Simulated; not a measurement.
## Tc of Au (Fm-3m) from its phonons

What Tc do the phonons of Au (Fm-3m) give, and how does it depend on μ*? The cell shown first is a relaxed one, from steps not shown here.

Main program and level: unnamed code; DFT r2SCAN, scalar-relativistic, plane waves, PAW, in the first sound run; inputs show where later runs differ.

## 1. The cell after earlier relaxation steps

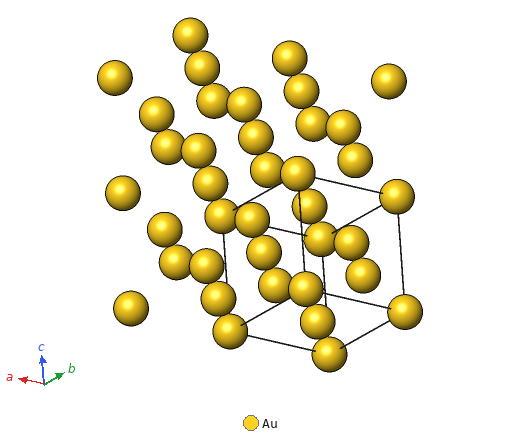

The cell as given, from a free direction (gold yellow). 2×1×2 cells are drawn. This picture shows the conventional cell, with its axes. Some periodic images of atoms are drawn too.

As a file:

```cif
data_structure
_symmetry_space_group_name_H-M 'Fm-3m'
_symmetry_Int_Tables_number 225
_cell_length_a 4.1266
_cell_length_b 4.1266
_cell_length_c 4.1266
_cell_angle_alpha 90.000
_cell_angle_beta 90.000
_cell_angle_gamma 90.000
_cell_volume 70.27
loop_
_atom_site_label
_atom_site_type_symbol
_atom_site_symmetry_multiplicity
_atom_site_Wyckoff_symbol
_atom_site_fract_x
_atom_site_fract_y
_atom_site_fract_z
_atom_site_occupancy
Au1 Au 4 a 0.00000 0.00000 0.00000 1
```

## 2. Electron–phonon run: r2SCAN at its own relaxed cell

The run that gives the couplings also evaluates McMillan's and Allen and Dynes's formulas and, where asked, the Eliashberg equations, over a range of μ*.

input.yaml

```yaml
crystal:
  lattice:
    - [0.0, 2.0632885754, 2.0632885754]
    - [2.0632885754, 0.0, 2.0632885754]
    - [2.0632885754, 2.0632885754, 0.0]
  atoms:
    - { symbol: Au, position: [0.0, 0.0, 0.0] }
kpoints:
  mp_grid: { grid: [12, 12, 12] }
hamiltonian:
  xc: r2scan
scf:
  occupations: { method: methfessel_paxton, width: 0.2 }
output:
  eigenvalues: true
phonons:
  method: dfpt
  qmesh: [4, 4, 4]
  temperatures: { t_max: 1000, t_step: 50 }
  qpath:
    path:
      - [[0.0, 0.0, 0.0], [0.5, 0.0, 0.5], [0.625, 0.25, 0.625]]
      - [[0.375, 0.375, 0.75], [0.0, 0.0, 0.0], [0.5, 0.5, 0.5], [0.5, 0.25, 0.75], [0.5, 0.0, 0.5]]
    npoints: 10
  electrical_resistivity:
    mesh: [16, 16, 16]
    temperatures: [20.0, 50.0, 80.0, 100.0, 150.0, 200.0, 273.0, 300.0, 400.0, 500.0, 600.0, 800.0]
  superconductivity: { mesh: [16, 16, 16] }
```

Run with:

```bash
> dft run input.yaml --threads 4 --pin off --max-ram 12288MiB --backend cpu --events-out ev --progress --plain --runs-dir out
```

Numbers of over 12 decimals in the logs are rounded to 6 here.

The log of the run:

```text
Engine: dft, aarch64-unknown-linux-gnu
Pseudopotentials: kind: paw
Pseudopotential: Au, paw, valence charge 19, recommended cutoff 500 eV (meta_gga), Au.paw
Functional definition: r2SCAN
  parameter k0 = 0.174
  parameter k1 = 0.065
  parameter a1 = 4.9479
  exchange = r2scan_x(k0 = k0, k1 = k1, a1 = a1)
  correlation = r2scan_c
Crystal: 1 atoms, lattice volume = 17.567 Å³
Basis set: ecut = 500 eV, 459 PW (Γ), exchange–correlation on 120×120×120 points (125 copies of the dense FFT grid, shifted against one another)
Bands: 14, of which v1, the nominal top of the filled ones, is band 10 counted from 1 (9 counted from 0)
Symmetry: 48 space group operations
k-points: 163 of 1728 (irreducible under 8 space group operations, time reversal used)
Non-local potential: Au, projectors of the file, l = 0: 3, l = 1: 2, l = 2: 2, l = 3: 1
PAW form: soft (Blöchl's): semilocal exchange-correlation on the pseudo side does not see the compensation charge
PAW frozen core: Au, regenerated for the run's functional (the file was generated under x = pbe(κ = 0.804, μ = 0.219515), c = pbe(β = 0.066725))
PAW one-centre angular grid: Au, 590 points (default); XC on 160 Gauss nodes
Initial density: superposition of atomic densities (neutral atoms: chi_scale 0, normalization atom), corrected by the library's trained network
Initial wavefunctions: pseudopotential atomic-orbital guess
Functional: x = r2scan, c = r2scan; τ floored in thin density (d = 2e-4 eV/Å³)
SCF iter   1: F=—  HF=-13163.506863 eV  |F-HF|=—  |Δ(HF+E_count)|=         —  Δρ=1.51e-2  dr2=4.13e-2  dr2_τ=2.99e-3  ethr=1.77e-3  ⟨swp⟩=4.3  Hψ=11416  notcnv=0
preconditioner: auto → none  [insulator: Δε(μ)=0.216 eV  Ē_g=16.574 eV  σ=0.200 eV  W_gap=0.78  n_scr=8 (ndim 8)  ℏωp=29.4 eV  f_vac=0.000  D(μ)=0.33/eV (n_scr^D=0)  ε∞_Penn≈4.1]
SCF iter   2: F=—  HF=-13163.498661 eV  |F-HF|=—  |Δ(HF+E_count)|=   8.20e-3  S|Δr|=    0.00e0  Δρ=5.67e-3  dr2=3.04e-3  dr2_τ=2.39e-3  ethr=2.17e-4  ⟨swp⟩=2.4  Hψ=4345  notcnv=0
SCF iter   3: F=—  HF=-13163.498236 eV  |F-HF|=—  |Δ(HF+E_count)|=   4.25e-4  S|Δr|=    0.00e0  Δρ=2.21e-3  dr2=3.04e-4  dr2_τ=4.36e-5  ethr=1.60e-5  ⟨swp⟩=2.3  Hψ=3295  notcnv=0
SCF iter   4: F=—  HF=-13163.498273 eV  |F-HF|=—  |Δ(HF+E_count)|=   3.72e-5  S|Δr|=    0.00e0  Δρ=1.29e-4  dr2=1.14e-6  dr2_τ=2.59e-7  ethr=1.60e-6  ⟨swp⟩=2.9  Hψ=3211  notcnv=0
SCF iter   5: F=—  HF=-13163.498277 eV  |F-HF|=—  |Δ(HF+E_count)|=   4.02e-6  S|Δr|=    0.00e0  Δρ=3.82e-5  dr2=1.15e-7  dr2_τ=1.77e-8  ethr=5.99e-9  ⟨swp⟩=2.0  Hψ=3112  notcnv=0
SCF iter   6: F=—  HF=-13163.498277 eV  |F-HF|=—  |Δ(HF+E_count)|=   7.00e-8  S|Δr|=    0.00e0  Δρ=2.11e-6  dr2=6.63e-10  dr2_τ=2.40e-11  ethr=6.06e-10  ⟨swp⟩=2.0  Hψ=3112  notcnv=0
SCF iter   7: F=-13163.498277 eV  HF=-13163.498277 eV  |F-HF|=1.82e-11  |Δ(HF+E_count)|=  7.28e-10  S|Δr|=    0.00e0  Δρ=2.32e-7  dr2=2.86e-12  dr2_τ=1.44e-12  ethr=1.00e-12  ⟨swp⟩=5.6  Hψ=11812  notcnv=0
SCF 1 converged in 7 iterations: F = -13163.498277 eV  dr2 = 2.86e-12
  greatest PAW one-centre occupation: 1.003 electrons in one spin orbital (limit 2), on the Au atom at site 0 (counted from 0), in its partial waves of l = 0
DFPT response loops at Γ: preconditioner auto → Kerker (q_TF=auto, 2.764 Å⁻¹) (partly filled bands, converged f_vac=0.000); β = 1.00, the filter's whole step (`scf.mixing.beta` (0.50) is not read by the response loops under this deck's `scf.mixing.preconditioner`; to damp them name `kerker` or `kerker_dos`, under which they read `scf.mixing.beta`, and type it under 1.00, their step now; both keys bind the ground state too); Broyden in place of MSR1
NSCF: frozen V_eff on 72 k-points
NSCF: frozen V_eff on 1872 k-points
DFPT response loops at q = (0, 0, 0.25) (fractional): mixed as the last ones told, above
NSCF: frozen V_eff on 952 k-points
DFPT response loops at q = (0, 0, -0.5) (fractional): mixed as the last ones told, above
NSCF: frozen V_eff on 1020 k-points
DFPT response loops at q = (0, 0.25, 0.25) (fractional): mixed as the last ones told, above
NSCF: frozen V_eff on 3456 k-points
DFPT response loops at q = (0, 0.25, -0.5) (fractional): mixed as the last ones told, above
NSCF: frozen V_eff on 1872 k-points
DFPT response loops at q = (0, 0.25, -0.25) (fractional): mixed as the last ones told, above
NSCF: frozen V_eff on 560 k-points
DFPT response loops at q = (0, -0.5, -0.5) (fractional): mixed as the last ones told, above
NSCF: frozen V_eff on 1020 k-points
DFPT response loops at q = (0.25, -0.5, -0.25) (fractional): mixed as the last ones told, above
k-points: 72 of 1728
SCF iter   1: F=—  HF=-13163.506843 eV  |F-HF|=—  |Δ(HF+E_count)|=         —  Δρ=1.51e-2  dr2=4.13e-2  dr2_τ=2.99e-3  ethr=1.77e-3  ⟨swp⟩=4.3  Hψ=5035  notcnv=0
SCF iter   2: F=—  HF=-13163.498654 eV  |F-HF|=—  |Δ(HF+E_count)|=   8.19e-3  S|Δr|=    0.00e0  Δρ=5.67e-3  dr2=3.04e-3  dr2_τ=2.39e-3  ethr=2.17e-4  ⟨swp⟩=2.4  Hψ=1919  notcnv=0
SCF iter   3: F=—  HF=-13163.498232 eV  |F-HF|=—  |Δ(HF+E_count)|=   4.22e-4  S|Δr|=    0.00e0  Δρ=2.21e-3  dr2=3.05e-4  dr2_τ=4.35e-5  ethr=1.60e-5  ⟨swp⟩=2.2  Hψ=1453  notcnv=0
SCF iter   4: F=—  HF=-13163.498267 eV  |F-HF|=—  |Δ(HF+E_count)|=   3.57e-5  S|Δr|=    0.00e0  Δρ=1.30e-4  dr2=1.16e-6  dr2_τ=2.59e-7  ethr=1.60e-6  ⟨swp⟩=2.9  Hψ=1448  notcnv=0
SCF iter   5: F=—  HF=-13163.498277 eV  |F-HF|=—  |Δ(HF+E_count)|=   1.01e-5  S|Δr|=    0.00e0  Δρ=3.83e-5  dr2=1.16e-7  dr2_τ=1.76e-8  ethr=6.13e-9  ⟨swp⟩=2.0  Hψ=1380  notcnv=0
SCF iter   6: F=—  HF=-13163.498277 eV  |F-HF|=—  |Δ(HF+E_count)|=   7.02e-8  S|Δr|=    0.00e0  Δρ=2.13e-6  dr2=6.73e-10  dr2_τ=2.49e-11  ethr=6.10e-10  ⟨swp⟩=2.0  Hψ=1381  notcnv=0
SCF iter   7: F=-13163.498277 eV  HF=-13163.498277 eV  |F-HF|=1.46e-11  |Δ(HF+E_count)|=  7.40e-10  S|Δr|=    0.00e0  Δρ=2.34e-7  dr2=3.01e-12  dr2_τ=1.43e-12  ethr=1.00e-12  ⟨swp⟩=2.0  Hψ=3110  notcnv=0
SCF 2 converged in 7 iterations: F = -13163.498277 eV  dr2 = 3.01e-12
NSCF: frozen V_eff on 72 k-points
NSCF: frozen V_eff on 145 k-points
[...]
SCF converged after 7 iterations
Stability not checked: this state was not tested for a lower state beside it, because cold or Methfessel-Paxton smearing, or corrected tetrahedra, fill the levels in a way that the test cannot read (fill_not_monotonic; see scf.lower_state_search)
Free energy (F): -13163.498277 eV
Harris-Foulkes:  -13163.498277 eV  (|F-HF|=1.82e-11)
Internal energy: -13163.498856 eV  (E = F + TS)
E sigma→0 (E₀):  -13163.498422 eV
Entropy (-TS):   0.000578 eV (0.578 meV/atom)
Fermi energy:    19.620055 eV
--- Per-component energies (eV) ---
  E_band       = -239.284059
  E_kinetic    = 605.274362
[...]
mean free path at 20 K (of a tensor a third of its trace): 4043 nm by what each carries, 3234 by the Fermi surface alone
  Hall coefficient in a weak field at 20 K (a third of the trace): -9.578e-11 m³/C (as a tensor it moves by 0.1 % between the two finest meshes); by each state's relaxation time: -9.261e-11 m³/C; by a constant relaxation time: -8.638e-11 m³/C
  mean free path at 50 K (of a tensor a third of its trace): 291 nm by what each carries, 266 by the Fermi surface alone
  Hall coefficient in a weak field at 50 K (a third of the trace): -8.722e-11 m³/C (as a tensor it moves by 0.0 % between the two finest meshes); by each state's relaxation time: -8.303e-11 m³/C; by a constant relaxation time: -8.616e-11 m³/C
  mean free path at 80 K (of a tensor a third of its trace): 135 nm by what each carries, 128 by the Fermi surface alone
  Hall coefficient in a weak field at 80 K (a third of the trace): -8.286e-11 m³/C (as a tensor it moves by 1.2 % between the two finest meshes); by each state's relaxation time: -8.080e-11 m³/C; by a constant relaxation time: -8.603e-11 m³/C
  mean free path at 100 K (of a tensor a third of its trace): 101 nm by what each carries, 96.5 by the Fermi surface alone
  Hall coefficient in a weak field at 100 K (a third of the trace): -8.197e-11 m³/C (as a tensor it moves by 1.5 % between the two finest meshes); by each state's relaxation time: -8.030e-11 m³/C; by a constant relaxation time: -8.595e-11 m³/C
  mean free path at 150 K (of a tensor a third of its trace): 62.8 nm by what each carries, 60.6 by the Fermi surface alone
  Hall coefficient in a weak field at 150 K (a third of the trace): -8.124e-11 m³/C (as a tensor it moves by 1.8 % between the two finest meshes); by each state's relaxation time: -7.992e-11 m³/C; by a constant relaxation time: -8.580e-11 m³/C
  mean free path at 200 K (of a tensor a third of its trace): 46.1 nm by what each carries, 44.5 by the Fermi surface alone
  Hall coefficient in a weak field at 200 K (a third of the trace): -8.103e-11 m³/C (as a tensor it moves by 1.8 % between the two finest meshes); by each state's relaxation time: -7.982e-11 m³/C; by a constant relaxation time: -8.572e-11 m³/C
  mean free path at 273 K (of a tensor a third of its trace): 33.3 nm by what each carries, 32.2 by the Fermi surface alone
  Hall coefficient in a weak field at 273 K (a third of the trace): -8.095e-11 m³/C (as a tensor it moves by 1.8 % between the two finest meshes); by each state's relaxation time: -7.979e-11 m³/C; by a constant relaxation time: -8.567e-11 m³/C
  mean free path at 300 K (of a tensor a third of its trace): 30.2 nm by what each carries, 29.2 by the Fermi surface alone
  Hall coefficient in a weak field at 300 K (a third of the trace): -8.095e-11 m³/C (as a tensor it moves by 1.8 % between the two finest meshes); by each state's relaxation time: -7.979e-11 m³/C; by a constant relaxation time: -8.567e-11 m³/C
  mean free path at 400 K (of a tensor a third of its trace): 22.5 nm by what each carries, 21.8 by the Fermi surface alone
  Hall coefficient in a weak field at 400 K (a third of the trace): -8.099e-11 m³/C (as a tensor it moves by 1.7 % between the two finest meshes); by each state's relaxation time: -7.982e-11 m³/C; by a constant relaxation time: -8.567e-11 m³/C
  mean free path at 500 K (of a tensor a third of its trace): 18.0 nm by what each carries, 17.4 by the Fermi surface alone
  Hall coefficient in a weak field at 500 K (a third of the trace): -8.107e-11 m³/C (as a tensor it moves by 1.6 % between the two finest meshes); by each state's relaxation time: -7.987e-11 m³/C; by a constant relaxation time: -8.568e-11 m³/C
  mean free path at 600 K (of a tensor a third of its trace): 15.0 nm by what each carries, 14.4 by the Fermi surface alone
  Hall coefficient in a weak field at 600 K (a third of the trace): -8.117e-11 m³/C (as a tensor it moves by 1.5 % between the two finest meshes); by each state's relaxation time: -7.992e-11 m³/C; by a constant relaxation time: -8.570e-11 m³/C
  mean free path at 800 K (of a tensor a third of its trace): 11.2 nm by what each carries, 10.8 by the Fermi surface alone
  Hall coefficient in a weak field at 800 K (a third of the trace): -8.142e-11 m³/C (as a tensor it moves by 1.4 % between the two finest meshes); by each state's relaxation time: -8.006e-11 m³/C; by a constant relaxation time: -8.573e-11 m³/C
  the resistivity times a path that all electrons share, by the Fermi surface of the deck's mesh alone (a third of the trace): 8.517e-16 Ω·m²
  not converged in the mesh (λ; λ_tr; the resistivity at 20 K by 8.48 %; the resistivity at 50 K by 2.97 %; the resistivity at 80 K by 2.03 %): between neighbouring meshes, the two finest first, λ moves by 3.53 % and 10.94 %, λ_tr by 5.89 % and 14.62 % and the resistivity by up to 8.48 % and 4.23 %; an estimate, no bound, puts it up to 5.1e-7 % above the Boltzmann equation's exact value after up to 5 iterations (at most 30 are made, fewer where the estimate is under 1.0e-6 % of each spin channel's own resistivity)
  vibrations of 64 cells: unjudged by the run; compare a larger repeat
  the changes of the potential over all sites missed a rigid shift's by 0.00 % (the site terms' by 0.02 %, the kinetic term's by 0.05 %)
  at the force constants' own smearing the fine mesh and the k-points of their solves give squared frequencies that differ by 7.6 % of the larger at the most, at (0, 0.25, -0.5)
--- Superconductivity: potentials and phonons of a 4×4×4 supercell ---
           mesh         λ    ħω_log (meV)  μ* declared at (meV)
       16×16×16    0.2110           8.381                9.885
          8×8×8    0.2184           8.321                9.751
          4×4×4    0.2423           8.273                9.644
  λ by the species' shares of the modes' patterns: Au 0.2110
  with the Fermi level up to 17.6 meV (the hardest mode) off, states and modes as they are: density of states 0.1357 to 0.1358 /eV of one spin and cell, λ 0.2101 to 0.2120
  transition temperature on the deck's mesh (K), isotropic and anisotropic, restricted to the Fermi surface (FSR) and over the full bandwidth (FBW), and the last with the density of states resolved in a narrower window:
        μ*   McMillan   Allen–Dynes      iso. FSR      iso. FBW    aniso. FSR    aniso. FBW  narrow window
      0.08      0.002         0.002    none_found    none_found    none_found    none_found     none_found
      0.10      0.000         0.000    none_found    none_found    none_found    none_found     none_found
      0.12      0.000         0.000    none_found    none_found    none_found    none_found     none_found
      0.13      0.000         0.000    none_found    none_found    none_found    none_found     none_found
      0.14      0.000         0.000    none_found    none_found    none_found    none_found     none_found
      0.16      0.000         0.000    none_found    none_found    none_found    none_found     none_found
      0.20          -             -    none_found    none_found    none_found    none_found     none_found
  none_found: no transition down to 0.1 K
  isotope coefficients −∂ln Tc/∂ln M under μ* = 0.13, the force constants as they are, of the isotropic transitions restricted to the Fermi surface and over the full bandwidth: Au - and -
  not converged in the mesh (λ): between neighbouring meshes, the two finest first, λ moves by 3.53 % and 10.94 % and the anisotropic transition temperature over the full bandwidth at μ* = 0.13 by nothing (neither mesh has one) and nothing (neither mesh has one); converged means that the two finest part by at most 2.00 % and 5.00 %
  vibrations of 64 cells: unjudged by the run; compare a larger repeat
  the changes of the potential over all sites missed a rigid shift's by 0.00 % (the site terms' by 0.02 %, the kinetic term's by 0.05 %)
  at the force constants' own smearing the fine mesh and the k-points of their solves give squared frequencies that differ by 7.6 % of the larger at the most, at (0, 0.25, -0.5)
```

Wall time 9 min (4 threads of Arm Neoverse V1, shared host); peak memory 5.4 GiB; 35 min of CPU time.

This step gave:

```
volume per atom                                                                : 17.57 Å³
metallic on mesh                                                               : yes
gap on the k-mesh                                                              : 0 eV
zero point energy                                                              : 0.01493 eV/cell
share of imaginary modes in the plain interpolation between solved wavevectors : 0
highest frequency, solved or plainly interpolated                              : 143.2 cm⁻¹
Debye temperature (second moment)                                              : 160 K
resistivity at 300 K                                                           : 2.917 μΩ cm
coupling constant λ                                                            : 0.211
density of states at the Fermi level                                           : 0.1357 states/eV a spin and cell
log mean phonon energy ħω_log                                                  : 8.381 meV
transport coupling constant λ_tr                                               : 0.2128, 0.2128, 0.2128 (xx, yy, zz)
Drude plasma energy                                                            : 9.123, 9.123, 9.123 eV (xx, yy, zz)
resistivity times mean free path                                               : 8.517, 8.517, 8.517 × 10⁻¹⁶ Ω m² (xx, yy, zz)
second-moment phonon energy ħω₂                                                : 9.885 meV
coupling λ by branch                                                           : 0.0785, 0.0921, 0.0404 (branches by rank of frequency)
```

An empty cell: under 1 mK by a formula, or no transition down to the floor of the Eliashberg search. Transition temperatures:

```csv
μ*,McMillan Tc (K),Allen–Dynes Tc (K)
0.08,0.00235,0.00236
0.1,-,-
0.12,-,-
0.13,-,-
0.14,-,-
0.16,-,-
0.2,-,-
```

(Part 1 of 2 ends here.)

[Logs are printed without paths, hosts, clocks, repeated set-up lines and the standing remarks that a program may print on its own settings, such as how far it seeks lower states.]

[Hosts, paths, dates, database ids (printed as entryN), source tags and the programs' standing remarks are cut or masked in the printed files.]
